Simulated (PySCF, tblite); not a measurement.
# C₇H₁₄BBr: geometry, infrared bands and NMR shifts

Aim: predict the infrared bands and NMR shifts of C₇H₁₄BBr (`BC/C(C)=C(/C)CCBr`).

Programs: tblite 0.8.0 and PySCF 2.14.0, with density-fitted response routines of our own. Each step states its level of theory. These are calculated values for one molecule in the gas phase, unless marked as measured. Atoms are numbered from 0 throughout.

## 1. The starting structure

23 atoms, charge 0, multiplicity 1; geometry from: force field or distance geometry start.

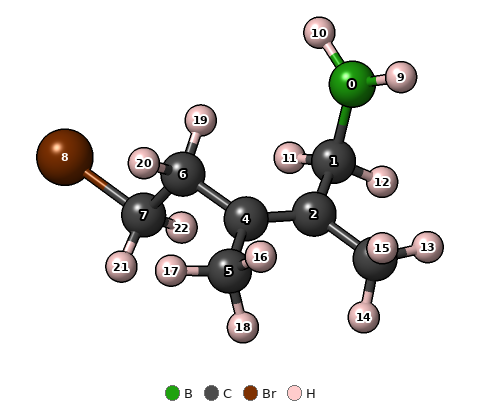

The starting geometry (boron green, carbon dark grey, bromine brown, hydrogen pink), atoms numbered.

## 2. Relaxing the molecule with GFN2-xTB

The job: settings as JSON, then the geometry in Å.

```
{"job": {"kind": "relax", "xc": "GFN2-xTB", "basis": "xTB"}, "charge": 0, "multiplicity": 1}
B     -2.136500     1.668700     0.415100
C     -1.122800     0.758300     1.204700
C     -0.694000    -0.443900     0.376800
C     -1.505100    -1.707300     0.536200
C      0.322100    -0.382300    -0.523000
C      0.699000    -1.598100    -1.350000
C      1.159300     0.875100    -0.737900
C      2.376200     0.878200     0.201000
Br     3.408100     2.489300    -0.054900
H     -3.173300     1.220700     0.039500
H     -1.891800     2.804100     0.207000
H     -0.248200     1.349300     1.542900
H     -1.625600     0.416100     2.154500
H     -2.325800    -1.585400     1.272700
H     -0.851700    -2.521900     0.916200
H     -1.964100    -2.011000    -0.409900
H     -0.138300    -1.891300    -2.001700
H      1.583200    -1.401000    -1.993100
H      0.969800    -2.437700    -0.670600
H      0.564700     1.795500    -0.582800
H      1.514800     0.920100    -1.780800
H      3.019500     0.003100    -0.022600
H      2.055800     0.828400     1.270800
```

Command:

```
> OMP_NUM_THREADS=1 python probes_run.py task.json out
```

One launch serves the whole session: the jobs run in the order shown.

Log:

```text
step      E/eV     max force
  0    -745.89288    1.016
  1    -745.97702    0.580
  2    -746.01236    0.483
  3    -746.02899    0.316
  4    -746.03943    0.184
  5    -746.04375    0.166
  6    -746.05055    0.151
  7    -746.05334    0.116
  8    -746.05483    0.071
  9    -746.05557    0.060
 10    -746.05629    0.055
 11    -746.05686    0.064
 12    -746.05735    0.055
 13    -746.05782    0.049
 14    -746.05840    0.065
 15    -746.05909    0.083
 16    -746.05984    0.091
 17    -746.06051    0.061
 18    -746.06104    0.047
 19    -746.06148    0.042
 20    -746.06190    0.061
 21    -746.06235    0.059
 22    -746.06281    0.056
 23    -746.06319    0.048
 24    -746.06344    0.034
 25    -746.06361    0.029
 26    -746.06375    0.029
 27    -746.06390    0.031
 28    -746.06405    0.025
 29    -746.06421    0.026
 30    -746.06438    0.033
 31    -746.06456    0.041
 32    -746.06477    0.035
 33    -746.06500    0.037
 34    -746.06524    0.036
 35    -746.06549    0.038
 36    -746.06574    0.036
 37    -746.06598    0.036
 38    -746.06623    0.037
 39    -746.06651    0.039
 40    -746.06678    0.038
 41    -746.06703    0.040
 42    -746.06728    0.036
 43    -746.06757    0.037
 44    -746.06791    0.040
 45    -746.06829    0.046
 46    -746.06861    0.042
 47    -746.06882    0.027
 48    -746.06896    0.023
 49    -746.06908    0.028
 50    -746.06920    0.024
 51    -746.06932    0.024
 52    -746.06945    0.026
 53    -746.06956    0.024
 54    -746.06968    0.028
 55    -746.06979    0.023
 56    -746.06991    0.031
 57    -746.07003    0.026
 58    -746.07012    0.026
 59    -746.07021    0.028
 60    -746.07032    0.024
 61    -746.07044    0.028
 62    -746.07054    0.023
 63    -746.07061    0.018
 64    -746.07066    0.016
 65    -746.07070    0.016
 66    -746.07076    0.013
 67    -746.07079    0.015
 68    -746.07083    0.012
 69    -746.07086    0.012
 70    -746.07090    0.011
 71    -746.07092    0.013
 72    -746.07096    0.014
 73    -746.07100    0.015
 74    -746.07106    0.017
 75    -746.07111    0.014
 76    -746.07116    0.013
 77    -746.07118    0.010
 78    -746.07121    0.011
 79    -746.07123    0.010
```

The steps of the relaxation: (not every step is listed)

```csv
step,energy from step 0 (eV),largest force (eV/Å)
0,0.0000,1.0164
1,-0.0841,0.5798
2,-0.1195,0.4828
3,-0.1361,0.3162
4,-0.1466,0.1843
5,-0.1509,0.1657
6,-0.1577,0.1514
7,-0.1605,0.1162
8,-0.1620,0.0708
14,-0.1655,0.0647
20,-0.1690,0.0608
26,-0.1709,0.0287
32,-0.1719,0.0351
38,-0.1734,0.0371
44,-0.1750,0.0398
50,-0.1763,0.0244
56,-0.1770,0.0309
62,-0.1777,0.0230
68,-0.1780,0.0121
74,-0.1782,0.0169
75,-0.1782,0.0145
76,-0.1783,0.0132
77,-0.1783,0.0102
78,-0.1783,0.0109
79,-0.1784,0.0099
```

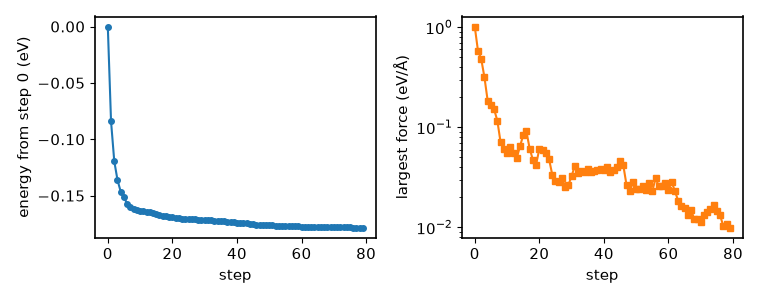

Energy and largest force along the relaxation.

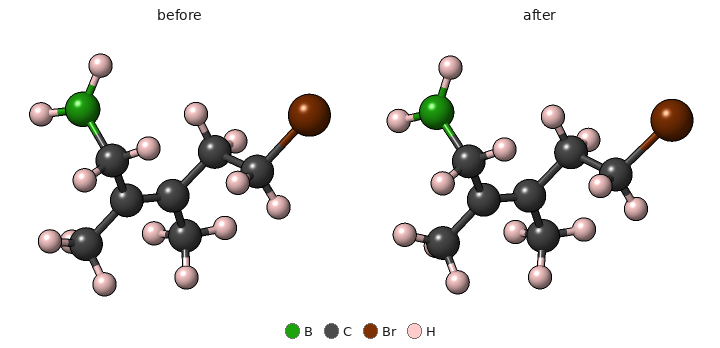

Before and after, at one scale.

Close pairs (by a distance rule), those that changed most:

```csv
bond,before (Å),after (Å),change (Å)
C1–H12,1.128,1.093,-0.035
C7–H22,1.118,1.089,-0.029
C7–Br8,1.930,1.959,+0.028
C5–H17,1.111,1.087,-0.024
C5–H18,1.113,1.089,-0.024
C2–C4,1.359,1.335,-0.023
C3–H13,1.109,1.086,-0.023
B0–H9,1.190,1.169,-0.022
```

The final coordinates are the input of the step that follows.

## 3. Vibrational analysis with GFN2-xTB

The job: settings as JSON, then the geometry in Å.

```
{"job": {"kind": "ir", "xc": "GFN2-xTB", "basis": "xTB"}, "charge": 0, "multiplicity": 1}
B     -2.204638     1.613363     0.435616
C     -1.136874     0.769993     1.232586
C     -0.706218    -0.400652     0.377197
C     -1.518148    -1.655974     0.524539
C      0.310834    -0.343760    -0.486003
C      0.726306    -1.548954    -1.286408
C      1.138420     0.895592    -0.712371
C      2.409732     0.811952     0.118584
Br     3.546341     2.383415    -0.154974
H     -3.146484     1.071952     0.004587
H     -2.061554     2.758477     0.251010
H     -0.274117     1.349866     1.557536
H     -1.597854     0.363787     2.136601
H     -2.432762    -1.463705     1.077850
H     -0.947925    -2.417956     1.058158
H     -1.783631    -2.066138    -0.448202
H     -0.043524    -1.811936    -2.012948
H      1.647538    -1.355349    -1.829575
H      0.880574    -2.414600    -0.643128
H      0.579618     1.793961    -0.448859
H      1.402749     0.967616    -1.770610
H      3.015904    -0.050324    -0.156006
H      2.190962     0.776358     1.184899
```

Log:

```text
mode    cm-1     km/mol
  1    -121.3      7.55
  2      39.2      1.47
  3      56.7      0.49
  4      80.9      1.16
  5      89.8      0.74
  6      97.3      2.27
  7     137.8      0.52
  8     175.2      1.36
  9     189.6      2.21
 10     232.3      1.17
 11     287.2      1.17
 12     378.1      9.16
 13     389.2      1.20
 14     449.1      4.21
 15     501.2      2.54
 16     530.3      4.61
 17     632.7      4.96
 18     668.1      1.17
 19     751.1      5.72
 20     777.2      1.12
 21     828.1     96.82
 22     917.4     66.57
 23     940.1      5.59
 24     975.2      2.69
 25     988.0     18.91
 26    1012.3     21.70
 27    1025.1      1.17
 28    1032.8      0.23
 29    1054.7      2.90
 30    1063.6     44.45
 31    1102.4      6.26
 32    1177.2      8.29
 33    1196.3     69.18
 34    1206.8     43.80
 35    1223.6     24.98
 36    1238.7     57.55
 37    1248.7      4.52
 38    1268.7      5.73
 39    1309.6     33.76
 40    1404.3      1.23
 41    1412.3      9.43
 42    1446.7      1.86
 43    1472.5      2.82
 44    1477.7      0.78
 45    1488.3      1.36
 46    1493.1      2.60
 47    1498.7      3.33
 48    1510.7      0.92
 49    1712.4      7.00
 50    2645.5     99.12
 51    2679.3    123.61
 52    2956.4     23.24
 53    2967.6     17.43
 54    2983.3     42.46
 55    2987.4      9.48
 56    2994.9      4.43
 57    2999.7     10.59
 58    3006.7     20.28
 59    3008.6     15.65
 60    3011.8     54.59
 61    3020.6     29.79
 62    3044.0     24.14
 63    3053.3     27.69
```

The strongest bands and the atoms that carry them (share of the mass-weighted mode):

```csv
cm⁻¹,km/mol,atoms
828,96.8,"H10 26 %, H9 23 %, B0 20 %"
917,66.6,"B0 20 %, H10 18 %, C1 17 %, H12 11 %"
1064,44.5,"H12 22 %, H11 10 %"
1196,69.2,"H10 34 %, H9 31 %, B0 17 %"
1239,57.5,"H11 50 %, C1 22 %"
2646,99.1,"H10 52 %, H9 44 %"
2679,123.6,"H9 48 %, H10 40 %, B0 11 %"
3012,54.6,"H19 53 %, H11 31 %"
```

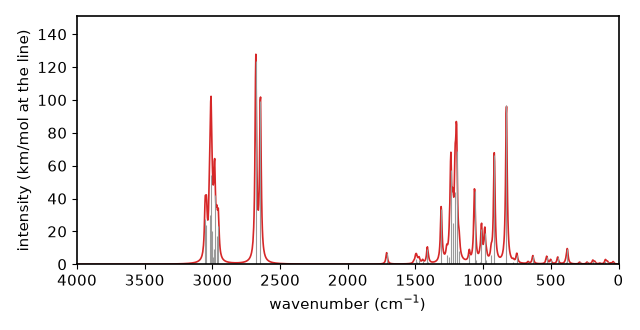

The infrared spectrum from these modes, unscaled. Lines are broadened to a width of 14 cm⁻¹ (Lorentzian).

## 4. Nuclear shieldings: PBE0/pcSseg-1

Same as in step 3 but for these lines:

```diff
@@ -1,2 +1,2 @@
-{"job": {"kind": "ir", "xc": "GFN2-xTB", "basis": "xTB"}, "charge": 0, "multiplicity": 1}
+{"job": {"kind": "nmr", "xc": "PBE0", "basis": "pcSseg-1"}, "charge": 0, "multiplicity": 1}
 B     -2.204638     1.613363     0.435616
```

With the program's defaults for keys left out, this is: GIAO PBE0/pcSseg-1 NMR shielding, non-relativistic, gas phase.

Log:

```text
coarse grid: 83384 points
cycle   1  E = -2873.0931162503  dE = -4.256e-01  |g| = 7.837e-01  |ddm| = 4.321e+00
cycle   2  E = -2873.0986993370  dE = -5.583e-03  |g| = 5.199e-01  |ddm| = 8.472e-01
cycle   3  E = -2873.1446768748  dE = -4.598e-02  |g| = 1.430e-01  |ddm| = 6.197e-01
cycle   4  E = -2873.1498936024  dE = -5.217e-03  |g| = 3.129e-02  |ddm| = 2.210e-01
cycle   5  E = -2873.1501125694  dE = -2.190e-04  |g| = 9.724e-03  |ddm| = 4.802e-02
cycle   6  E = -2873.1501334472  dE = -2.088e-05  |g| = 2.495e-03  |ddm| = 9.750e-03
cycle   7  E = -2873.1501346337  dE = -1.186e-06  |g| = 1.261e-03  |ddm| = 3.616e-03
final grid: 177952 points
cycle   8  E = -2873.1501649833  dE =  6.385e-07  |g| = 2.215e-03  |ddm| = 5.282e-03
cycle   9  E = -2873.1501619221  dE =  3.061e-06  |g| = 4.114e-03  |ddm| = 5.899e-03
cycle  10  E = -2873.1501662154  dE = -4.293e-06  |g| = 1.662e-04  |ddm| = 3.891e-03
cycle  11  E = -2873.1501662219  dE = -6.544e-09  |g| = 1.597e-05  |ddm| = 1.546e-04
cycle  12  E = -2873.1501662220  dE = -4.275e-11  |g| = 7.413e-06  |ddm| = 3.401e-05
converged SCF energy = -2873.1501662220

GIAO shielding tensors (ppm)
atom      isotropic    diamagn.    paramagn.     s11        s22        s33       span
  0 B       18.505     193.075    -174.570    -47.338    -32.844    135.697    183.035
  1 C      146.640     250.476    -103.836    120.965    138.723    180.232     59.266
  2 C       52.925     263.900    -210.975    -53.438     65.282    146.932    200.370
  3 C      163.276     248.664     -85.388    147.735    158.348    183.745     36.010
  4 C       50.425     263.708    -213.283    -59.422     61.373    149.324    208.746
  5 C      164.919     248.348     -83.430    152.656    158.937    183.163     30.508
  6 C      140.466     248.631    -108.164    120.317    129.327    171.756     51.439
  7 C      145.146     246.256    -101.111    113.409    142.039    179.989     66.580
  8 Br    2301.688    3120.895    -819.207   1804.260   2065.234   3035.570   1231.310
  9 H       24.435      30.458      -6.023     16.616     26.901     29.789     13.173
 10 H       23.922      29.966      -6.043     17.012     25.598     29.158     12.146
 11 H       28.410      33.440      -5.031     23.597     30.034     31.598      8.001
 12 H       29.699      31.516      -1.817     24.519     29.720     34.859     10.340
 13 H       29.862      30.927      -1.065     25.490     28.881     35.216      9.726
 14 H       29.591      30.680      -1.090     25.678     27.959     35.134      9.456
 15 H       29.861      31.477      -1.616     25.414     28.974     35.195      9.781
 16 H       29.698      30.796      -1.098     25.472     27.712     35.910     10.439
 17 H       30.236      31.418      -1.182     25.265     31.099     34.344      9.079
 18 H       30.022      31.494      -1.472     26.302     28.433     35.332      9.030
 19 H       29.054      33.315      -4.260     24.134     30.398     32.630      8.496
 20 H       29.573      32.075      -2.501     25.331     30.796     32.593      7.262
 21 H       28.333      29.841      -1.508     21.067     28.936     34.997     13.930
 22 H       28.487      30.327      -1.840     21.848     28.821     34.792     12.944
```

Run time: 2.3 min. Hardware: 1 thread of Arm Neoverse N1, shared host; peak memory 1.1 GiB.

The references, computed at this level on geometries of the same kind, shield at (ppm): ¹H TMS 31.72, ¹³C TMS 186.9, ¹¹B BF3·OEt2 100.1, ⁷⁹Br HBr 2622. Their shielding less the atom's gives the shift. The references are single molecules in the gas phase. Atoms listed in one row are averaged.

```csv
atoms,environment,σ (ppm),δ (ppm),δ scaled to CDCl3
C4,fully substituted alkene carbon,50.4,136.5,131.3
C2,fully substituted alkene carbon,52.9,134.0,128.9
C6,allylic sp3 CH2,140.5,46.5,43.4
C7,sp3 CH2 bonded to Br,145.1,41.8,24.0
C1,allylic sp3 CH2 bonded to B,146.6,40.3,37.4
C3,allylic methyl carbon,163.3,23.6,21.2
C5,allylic methyl carbon,164.9,22.0,19.6
"H9, H10",hydrogen on a boron bonded to C,24.18,7.54,–
"H21, H22",hydrogen on an sp3 CH2 bonded to Br,28.41,3.31,3.22
"H11, H12",hydrogen on an allylic sp3 CH2 bonded to B,29.05,2.66,2.62
"H19, H20",hydrogen on an allylic sp3 CH2,29.31,2.40,2.37
"H13, H14, H15",hydrogen on an allylic methyl carbon,29.77,1.95,1.94
"H16, H17, H18",hydrogen on an allylic methyl carbon,29.99,1.73,1.74
B0,"boron bonded to C, 2 H",18.5,81.6,–
Br8,bromine bonded to C,2302,320,–
```

The scaled column applies a straight-line fit of computed shieldings to shifts measured in CDCl3, with any fitted terms for Cl, Br or S neighbours (root-mean-square error 0.16 ppm for H, 1.9 ppm for C).

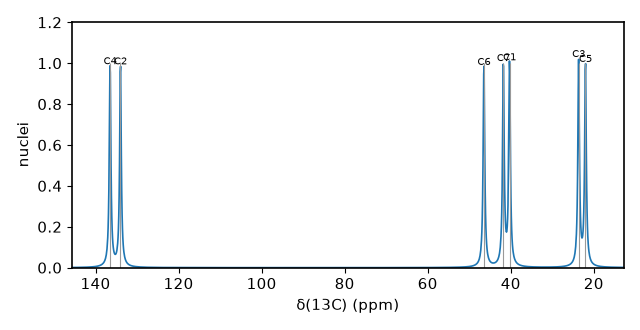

¹³C lines at the computed shifts, without couplings. Lines are broadened to a width of 0.46 ppm (Lorentzian).

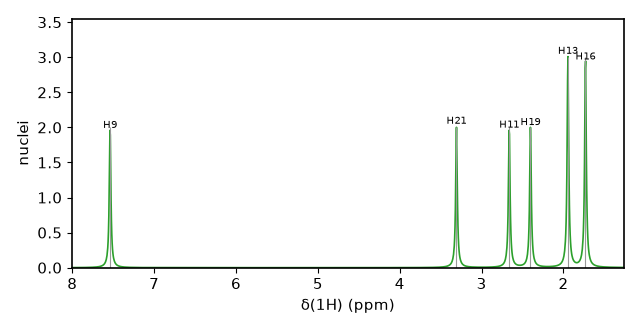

¹H lines at the computed shifts, without couplings. Lines are broadened to a width of 0.02 ppm (Lorentzian).

The run also stored atomic charges by several schemes (e):

```csv
atoms,Mulliken,IAO,Hirshfeld,ESP fit
B0,0.18,0.07,0.16,0.37
C1,-0.31,-0.41,-0.14,-0.45
C2,-0.36,0.02,0.01,0.12
C3,-0.17,-0.43,-0.12,-0.55
C4,-0.35,-0.02,0.00,0.23
C5,-0.16,-0.43,-0.12,-0.73
C6,-0.12,-0.26,-0.08,-0.34
C7,-0.18,-0.28,-0.04,-0.47
Br8,-0.20,-0.09,-0.08,-0.11
```

ESP fit charges:

B0 0.37; C1 -0.45; C2 0.12; C3 -0.55; C4 0.23; C5 -0.73; C6 -0.34; C7 -0.47; Br8 -0.11; H9 -0.13; H10 -0.13; H11 0.14; H12 0.16; H13 0.17; H14 0.16; H15 0.16; H16 0.19; H17 0.23; H18 0.20; H19 0.16; H20 0.17; H21 0.24; H22 0.21

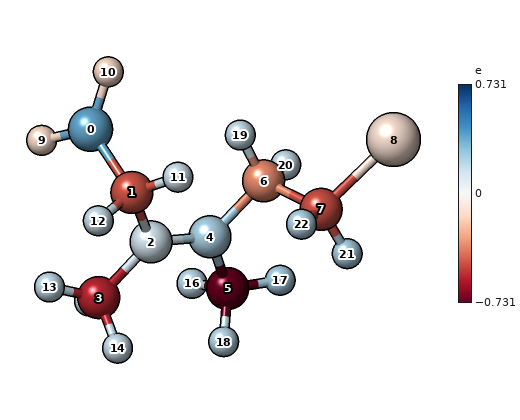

ESP fit charges, as colours on the atoms.

Mayer bond orders: B0–C1 0.97, C1–C2 1.08, C2–C3 1.11, C2–C4 1.76, C4–C5 1.10, C4–C6 1.09, C6–C7 0.99, C7–Br8 0.99.

Orbitals, density, ELF and potential are computed afterwards from the orbital file.

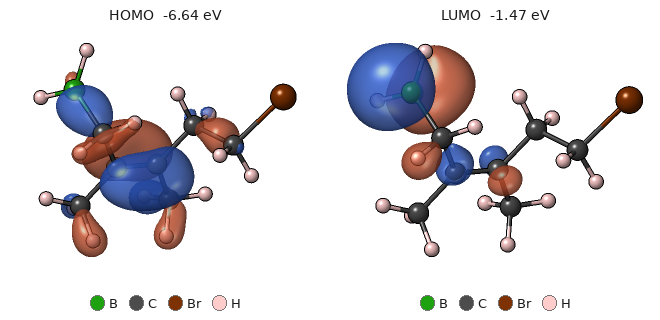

Frontier orbitals at PBE0/pcSseg-1; each surface holds 70 % of the orbital's density, blue and red mark the sign.

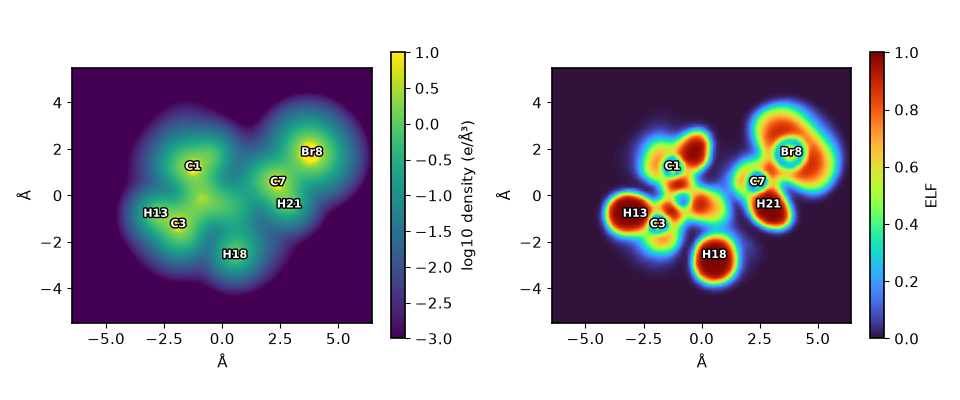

Density (left) and ELF (right) in a plane through or near 7 of the atoms.

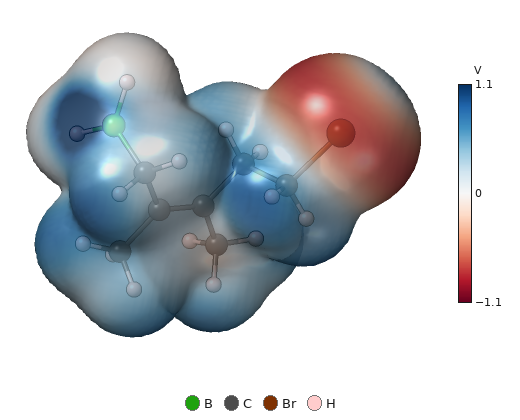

The potential that a unit positive charge feels on the 0.002 e/bohr³ surface, from -0.77 V near Br8 to 1.10 V near B0.

## 5. Summary of results

| quantity | value |
| --- | --- |
| strongest single infrared mode (GFN2-xTB) | 2679 cm⁻¹, 124 km/mol |
| zero-point energy (GFN2-xTB) | 119.4 kcal/mol |
| ¹³C shifts against TMS (PBE0/pcSseg-1) | 136.5, 134.0, 46.5, 41.8, 40.3, 23.6, 22.0 ppm |
| ¹H shifts against TMS (PBE0/pcSseg-1, means over atoms taken as alike) | 7.54, 3.31, 2.66, 2.40, 1.95, 1.73 ppm |
| ¹¹B shifts against BF3·OEt2 (PBE0/pcSseg-1) | 81.6 ppm |
| ⁷⁹Br shifts against HBr (PBE0/pcSseg-1) | 320 ppm |
| surface potential, least and greatest | -0.77 V and 1.10 V |

The optimisation took 79 steps and gained 0.178 eV; among the close pairs (by a distance rule), C1–H12 changed most, from 1.128 to 1.093 Å. The lowest mode is imaginary (121i cm⁻¹), so the xTB geometry is not a minimum. The strongest single mode, at 2679 cm⁻¹, moves mainly H9 and H10. GFN2-xTB is a fitted tight-binding method: band positions and strengths are rough. Its intensities can rank the bands wrongly. C7 stands next to heavy halogen, whose spin-orbit shielding this run leaves out, so the computed shift lies too far downfield, most of all for carbon beside Br or I. At PBE0/pcSseg-1: The widest tensor belongs to Br8: span 1231 ppm, with a paramagnetic part of -819 ppm. By nearest atom (PBE0/pcSseg-1), the HOMO sits on C2, C4 about 31 % each and the LUMO on B0 49 %; H9, H10 about 14 % each. Spin-orbit coupling is left out, which matters for shieldings and couplings at and beside the heavy atoms.
